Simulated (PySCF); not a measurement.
## Electronic structure of C$_{7}$H$_{10}$F$_{2}$ in real space

Input file:

```
{"job": {"kind": "nmr", "xc": "PBE0", "basis": "pcSseg-1"}, "charge": 0, "multiplicity": 1}
F     -2.148544     1.026707     0.873461
C     -1.819527     0.257570    -0.218346
C     -1.461489    -1.151368     0.241545
C     -0.045241    -0.998737     0.806380
C      0.593956     0.112222    -0.017851
C      1.716281     0.938507     0.534284
C      1.975450    -0.020792    -0.587161
C     -0.509895     0.762605    -0.844099
F     -0.442531     2.132546    -0.856371
H     -2.675417     0.314479    -0.898350
H     -2.170385    -1.513101     0.983787
H     -1.472664    -1.820066    -0.618854
H      0.518887    -1.928516     0.743540
H     -0.098249    -0.699125     1.854609
H      2.081027     0.689110     1.519250
H      1.722413     1.995796     0.318877
H      2.163003     0.385411    -1.570048
H      2.527184    -0.924359    -0.374694
H     -0.464062     0.450361    -1.897421
```

Command:

```sh
OMP_NUM_THREADS=1 python probes_run.py task.json out
```

Geometry: GFN2-xTB.

Theory: PBE0/pcSseg-1, SCF density, gas phase, non-relativistic (PySCF).

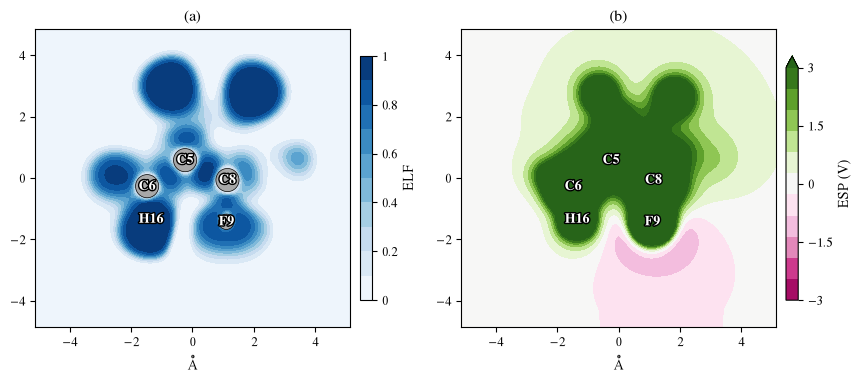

Figure 1. (a) electron localisation function; (b) electrostatic potential on the plane of atoms C6, C5 and C8. Grey discs cover the atomic cores in the ELF map.

Describe what can be read from this map.

Answer.
- The plane passes through C, F and H nuclei.
- C–F (1.37 Å): the ELF peaks at about 0.85 between the atoms; a polar covalent bond.
- C–C (1.50 Å): the ELF peaks at about 0.85 between the atoms: localised, covalent bonding.
- C–H (1.08 Å): the ELF climbs to about 1 towards the hydrogen, as it does in any bond to H; an ordinary covalent bond to hydrogen.
- The ELF also peaks beside F9, away from the bonds: lone-pair regions.
- In this plane, outside the dense part of the molecule, the potential is most negative (−1.2 V) near F9.

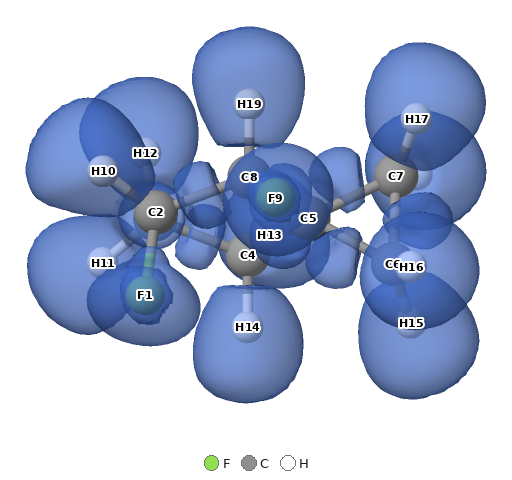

Figure 2. Isosurface of the electron localisation function at 0.75 (blue), seen from one side. Core shells and regions of very low density are left out.

Identify the bonds, lone pairs and shells in this picture.

Answer. The ELF exceeds this value in eight regions between bonded C–C atoms (shared pairs), ten regions around hydrogen nuclei and two regions on F in which the atom's valence shell and bonds are merged.

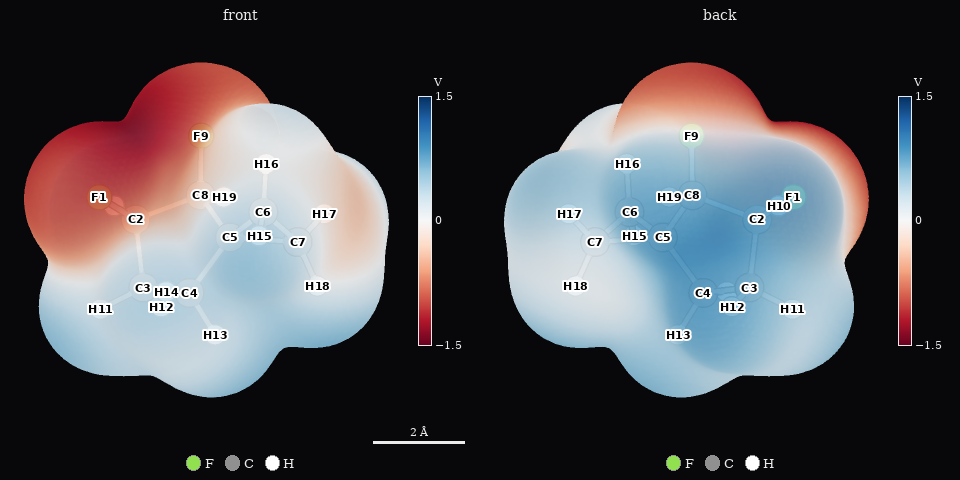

Figure 3. The electrostatic potential painted on the density surface at 0.001 e/bohr³, seen from the front and from behind; red is negative and blue positive.

Which sites attract a positive test charge, and which a negative one?

Answer. A positive charge is drawn to the negative regions and a negative charge to the positive ones. The most negative region (about −1.4 V, or −32 kcal/mol for a unit charge) lies over F1 and F9, the most positive (about +0.9 V, or +21 kcal/mol for a unit charge) over C2, H12 and H19.

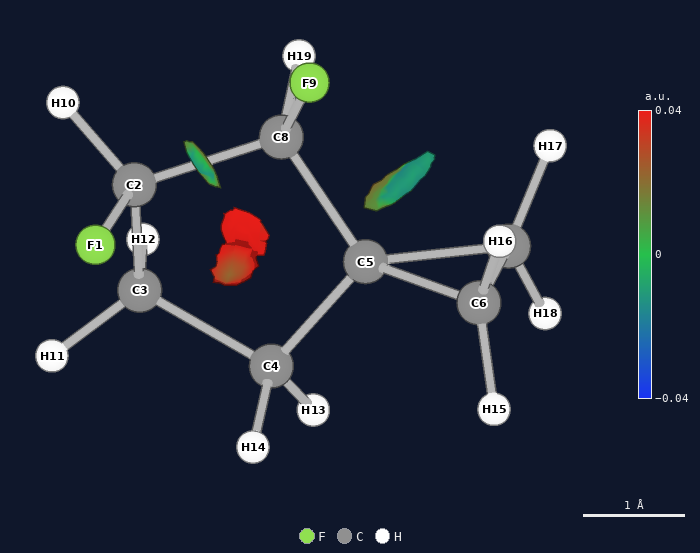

Figure 4. Non-covalent interaction (NCI) plot: the surface where the reduced density gradient is 0.6, for densities under 0.05 a.u., coloured by sign(λ₂)ρ; seen at a tilt.

Identify the weak interactions.

Answer.
- Between H16 and C6 on one side and F9 and C8 on the other: a weak contact, attractive (blue-green) on one side and crowded (olive to red) on the other
- Between F1 and C2 on one side and F9 and C8 on the other: a weak contact (green)
- Inside the ring or cage of C2, C3, C4, C5 and C8: steric crowding (red)

Cost: the PBE0/pcSseg-1 NMR shielding run behind this (19 atoms in its input) took 75 s (wall time) on one thread of Arm Neoverse N1, with a peak memory of 0.9 GiB. The host was shared with other jobs.
